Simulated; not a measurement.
```xyz
9

C     0.0597    1.1482   -0.6210
C     0.6211   -0.0011   -1.0121
In   -0.5939   -1.9381   -1.0002
O    -0.3178   -1.2281    1.5091
H     0.5609    2.1168   -0.6606
H    -0.9700    1.1964   -0.2552
H     1.6460    0.0837   -1.3852
H    -0.9809   -1.0429    2.1787
H     0.0633   -0.3812    1.2292
```

Geometry: PBE0-D4/def2-TZVP; core potentials replace the inner electrons of In.

Method: RKS PBE0-D4/def2-TZVPP.

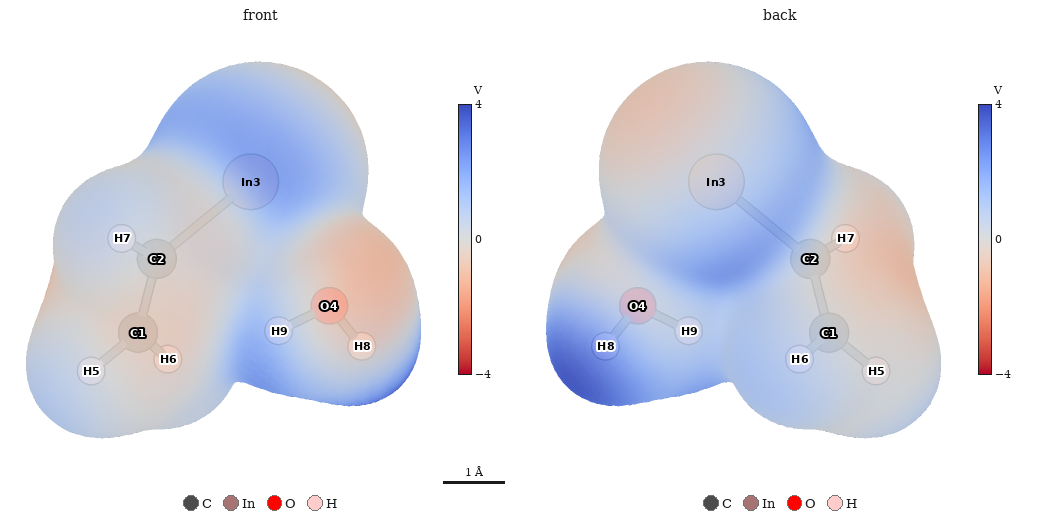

C2H5InO. The electrostatic potential painted on the density surface at 0.004 e/bohr³, seen from the front and from behind; the colour scale runs from red (negative) to blue (positive).

Where is the surface potential most negative and most positive?

Answer. The most negative region (about −1.2 V) lies over O4, the most positive (about +3.6 V) over H8. O4 is a likely acceptor of a hydrogen bond.

The PBE0-D4/def2-TZVPP single point behind this (9 atoms in its input) took 3.8 s of wall time on 2 threads of Arm Neoverse V1. The host was shared with other jobs. The program was a development build.
